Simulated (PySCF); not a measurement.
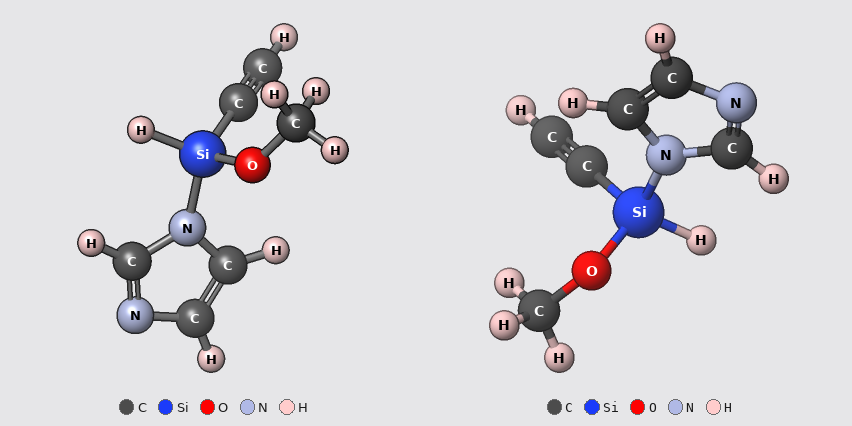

Two views of one molecule.

Computed geometry: PBE0-D3(BJ)/def2-SVP optimisation. No frequency run is at hand to confirm it as a minimum.

### What is the molecular formula?

C6H8N2OSi, 18 atoms: 6 carbon, 8 hydrogen, 2 nitrogen, 1 oxygen and 1 silicon.

### Name functional groups in it.

Among them: alkyne, Si–H bond, Si–O bond, Si–N bond.

### Count the bonded pairs by element.

7 C–H, 4 C–N, 2 C–C, 1 C–Si, 1 O–Si, 1 C–O, 1 N–Si, 1 Si–H.

Cost: the PBE0-D3(BJ)/def2-SVP geometry optimisation behind this (18 atoms in its input) needed 8.4 min on one thread of Intel Xeon at 2.7 GHz, with a peak memory of 0.91 GiB. The host was shared with other jobs, which can slow a run.
